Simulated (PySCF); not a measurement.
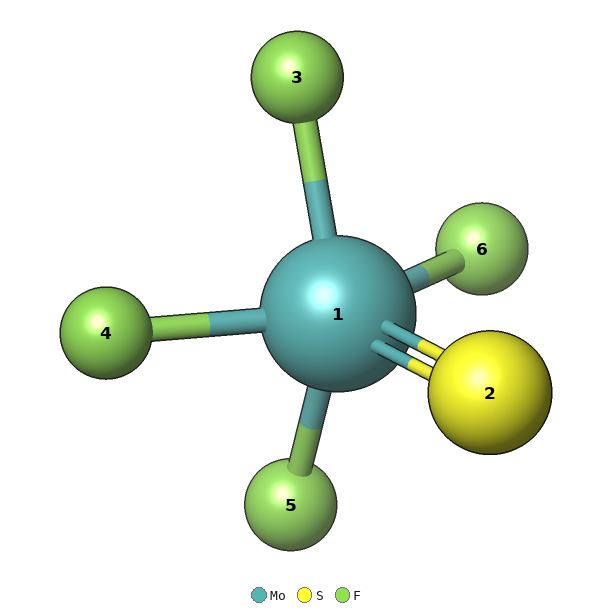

The atoms are numbered. Charge −1, doublet. The geometry was computed by an optimisation with PBE0-D3(BJ)/def2-SVP. No frequency run is at hand to confirm it as a minimum. Other spin states may lie lower.

Which atoms are bonded, and how long are the bonds?

```
  bond  length (Å)
Mo1–S2       2.119
Mo1–F3       1.897
Mo1–F4       1.897
Mo1–F5       1.897
Mo1–F6       1.897
```

Time and hardware: the PBE0-D3(BJ)/def2-SVP geometry optimisation behind this (6 atoms in its input) took 41 s on one thread (processor not recorded).
